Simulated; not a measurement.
## SiNH$_{2}$ClF: one change and its effect

System: SiNH$_{2}$ClF, multiplicity 2.
Method of run 1: UKS wB97M-V/def2-SVP.

The geometry comes from this level: PBE0-D4/def2-TZVP. Text and figures count atoms from 1; the logs count them from 0 in places.

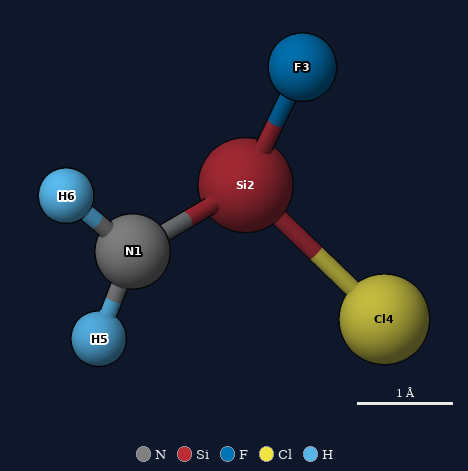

Fig. 1: The input geometry (ball-and-stick view, seen at a tilt; atoms are numbered from 1 in the order of the input). Bond lengths as drawn: Cl–Si 2.06 Å, F–Si 1.60 Å, H–N 1.01 Å and N–Si 1.70 Å.

## Input file, run 1
```yaml
crystal:
  periodic: [false, false, false]
  atoms:
    - {symbol: N, position_ang: [-0.453538, 0.751320, 0.053092]}
    - {symbol: Si, position_ang: [0.437560, -0.601125, -0.475818]}
    - {symbol: F, position_ang: [1.950745, -0.348061, -0.031281]}
    - {symbol: Cl, position_ang: [-0.315600, -2.258435, 0.480816]}
    - {symbol: H, position_ang: [-1.460564, 0.711490, 0.073428]}
    - {symbol: H, position_ang: [-0.116403, 1.680811, -0.146538]}
basis:
  gaussian: {orbitals: def2-SVP}
magnetization: {spin_polarized: true, initial_magnetization: 1}
hamiltonian: {xc: {name: wB97M-V}}
output: {orbitals: {seedname: orbitals}}
```

Hardware: 2 CPU threads, shared host.

## Output (run 1)
```
Functional definition: wB97M-V
  parameter omega = 0.3/bohr
  parameter cx = 0.15
  parameter cx01 = 1.007
  parameter cx10 = 0.259
  parameter css00 = 0.443
  parameter css04 = -1.437
  parameter css10 = -4.535
  parameter css20 = -3.390
  parameter css43 = 4.278
  parameter cos00 = 1.000
  parameter cos10 = 1.358
  parameter cos20 = 2.924
  parameter cos21 = -8.812
  parameter cos60 = -1.390
  parameter cos61 = 9.142
  parameter b = 6.0
  parameter c = 0.01
  gx(w, u) = 1 - cx + cx01*u + cx10*w
  gss(w, u) = css00 + css04*u^4 + css10*w + css20*w^2 + css43*w^4*u^3
  gos(w, u) = cos00 + cos10*w + (cos20 + cos21*u)*w^2 + (cos60 + cos61*u)*w^6
  exchange = spin_sum(e_x_unif_sr(omega)*gx(b97_w, b97_u_x)) + cx*exact_x_sr(omega) + exact_x_lr(omega)
  correlation = spin_sum(e_c_pw_mod_same_spin*gss(b97_w, b97_u_same))
      + integral(e_c_pw_mod_opposite_spin*gos(b97_w_opposite, b97_u_opposite)) + vv10(b, c)
700 factors; integrals over basis functions are off by at most 1.3e-3 eV
196 factors; integrals over basis functions are off by at most 7.8e-6 eV
mean field evaluation 1: about -24625.4305 eV, gradient 3.4e1 eV
mean field evaluation 2: about -24625.6013 eV, gradient 3.4e1 eV
mean field evaluation 4: about -24629.9276 eV, gradient 8.6e-1 eV
mean field evaluation 8: about -24629.9741 eV, gradient 1.3e-1 eV
mean field evaluation 16: about -24629.9744 eV, gradient 4.8e-4 eV
mean field -24629.97438438 eV, -905.1348638299 hartree, gradient 4.9e-5 eV, S^2 0.751604; 0 other end points of the search recorded, 0 dependent functions left out
reference -24629.97441627 eV, -905.1348650015 hartree; 25, 24 occupied and 49, 50 virtual orbitals, 700 factors
Total energy: -24629.97441627 eV, -905.1348650015 hartree
```

The input of run 2 differs as follows (lines with − go, lines with + come):
```diff
-  gaussian: {orbitals: def2-SVP}
+  gaussian: {orbitals: "def2-QZVPP.json"}
```

What does this change do to the results?

The total energy of run 2 is 314.8 kcal/mol lower, which measures the change of settings and not a stability. The HOMO goes from −7.85 to −8.14 eV. The LUMO goes from −0.63 to −0.97 eV. The basis functions go from 74 to 314.

## Output (run 2)
```
Functional definition: wB97M-V
  parameter omega = 0.3/bohr
  parameter cx = 0.15
  parameter cx01 = 1.007
  parameter cx10 = 0.259
  parameter css00 = 0.443
  parameter css04 = -1.437
  parameter css10 = -4.535
  parameter css20 = -3.390
  parameter css43 = 4.278
  parameter cos00 = 1.000
  parameter cos10 = 1.358
  parameter cos20 = 2.924
  parameter cos21 = -8.812
  parameter cos60 = -1.390
  parameter cos61 = 9.142
  parameter b = 6.0
  parameter c = 0.01
  gx(w, u) = 1 - cx + cx01*u + cx10*w
  gss(w, u) = css00 + css04*u^4 + css10*w + css20*w^2 + css43*w^4*u^3
  gos(w, u) = cos00 + cos10*w + (cos20 + cos21*u)*w^2 + (cos60 + cos61*u)*w^6
  exchange = spin_sum(e_x_unif_sr(omega)*gx(b97_w, b97_u_x)) + cx*exact_x_sr(omega) + exact_x_lr(omega)
  correlation = spin_sum(e_c_pw_mod_same_spin*gss(b97_w, b97_u_same))
      + integral(e_c_pw_mod_opposite_spin*gos(b97_w_opposite, b97_u_opposite)) + vv10(b, c)
1193 factors; their error is unknown
223 factors; integrals over basis functions are off by at most 5.7e-5 eV
mean field evaluation 1: about -24637.7152 eV, gradient 4.1e1 eV
mean field evaluation 2: about -24637.1146 eV, gradient 4.4e1 eV
mean field evaluation 4: about -24643.6010 eV, gradient 1.2e0 eV
mean field evaluation 8: about -24643.6141 eV, gradient 6.8e-2 eV
mean field evaluation 16: about -24643.6246 eV, gradient 6.5e-4 eV
mean field -24643.62457772 eV, -905.6364991826 hartree, gradient 1.4e-5 eV, S^2 0.751704; 0 other end points of the search recorded, 0 dependent functions left out
reference -24643.62462328 eV, -905.6365008569 hartree; 25, 24 occupied and 289, 290 virtual orbitals, 1193 factors
Total energy: -24643.62462328 eV, -905.6365008569 hartree
```

## The two runs side by side

```tsv
quantity	run 1	run 2
outcome	converged	converged
total energy (hartree)	−905.134865	−905.636501
HOMO (eV)	−7.85	−8.14
LUMO (eV)	−0.63	−0.97
⟨S²⟩	0.752	0.752
basis functions	74	314
wall time (shared host)	9.1 s	41 s
```
